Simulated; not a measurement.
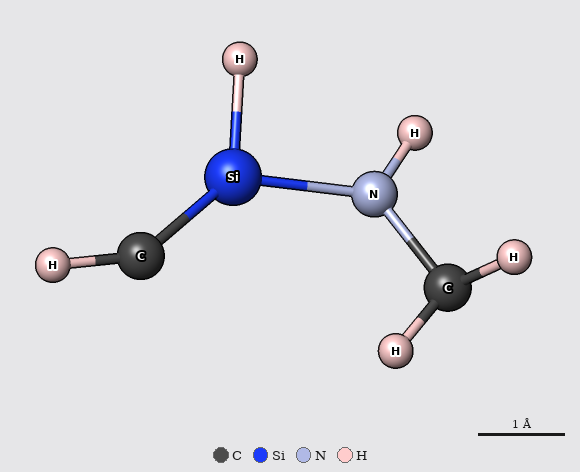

Starting structure of C₂H₅NSi. Style: ball-and-stick. Shown at a tilt.



Computed with RKS PBE-D4/def2-SVP.

Input
```yaml
crystal:
  periodic: [false, false, false]
  atoms:
    - {symbol: C, position_ang: [-0.298044, 1.768642, -1.616584]}
    - {symbol: Si, position_ang: [0.842994, 0.731675, -1.036786]}
    - {symbol: N, position_ang: [0.775693, -0.465465, 0.152031]}
    - {symbol: C, position_ang: [-0.374685, -0.835562, 0.959491]}
    - {symbol: H, position_ang: [-0.511224, 2.555142, -2.322492]}
    - {symbol: H, position_ang: [1.619587, -0.971316, 0.363828]}
    - {symbol: H, position_ang: [2.261870, 0.732076, -0.980316]}
    - {symbol: H, position_ang: [-1.241662, -0.265019, 0.629869]}
    - {symbol: H, position_ang: [-0.206557, -0.618674, 2.018911]}
basis:
  gaussian: {orbitals: def2-SVP}
hamiltonian: {xc: pbe, dispersion: d4}
relax: {f_tol: 0.03, max_steps: 250}
```

Launched with:
```bash
dft run in.yaml --threads 2 --pin off --events-out ev --progress --plain --max-ram 4352MiB
```

Predict the outcome.

The largest move after the best rigid fit is that of H9, 0.70 Å. Largest moves by element: H 0.70 Å, C 0.31 Å, Si 0.25 Å, N 0.24 Å. Among the contacts that change: Si2–N3 1.688 → 1.860 Å, N3–C4 1.453 → 1.305 Å, Si2–H7 1.420 → 1.522 Å, C1–Si2 1.647 → 1.716 Å. Bond angles that change, for instance: Si2–C1–H5 145.8° → 119.9°, C1–Si2–N3 131.8° → 107.1°, C1–Si2–H7 134.9° → 156.4°. After 7 accepted moves (8 points after the start) the energy has fallen by 184.0 kJ/mol. The largest force component goes from 4.7 to 0.024 eV/Å. The line search rejected the trial step at point 5 of the run, counted from 0.

Final geometry:

```xyz
9

C    -0.4809    1.6334   -1.4595
Si    1.0252    0.8824   -1.1222
N     0.7499   -0.2800    0.3028
C    -0.3472   -0.5265    0.9648
H    -0.5577    2.3747   -2.2829
H     1.5781   -0.8088    0.6187
H     2.5077    0.5885   -1.3007
H    -1.2521    0.0276    0.6602
H    -0.3551   -1.2600    1.7867
```

After the run, drawn alike:

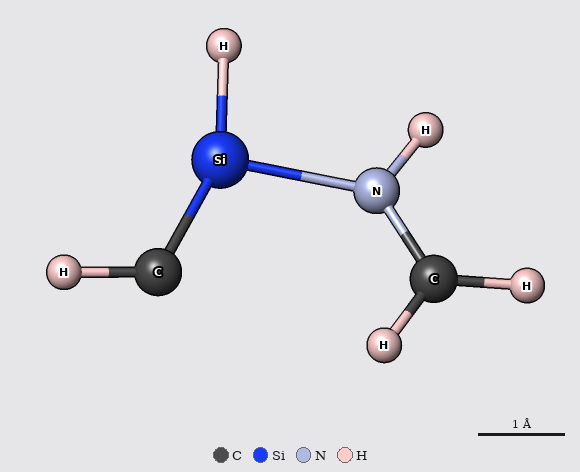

Timing: the run behind this (9 atoms in its input) took 16 s (wall time) on 2 threads of Arm Neoverse V2. The host was shared, and the program was a development build.
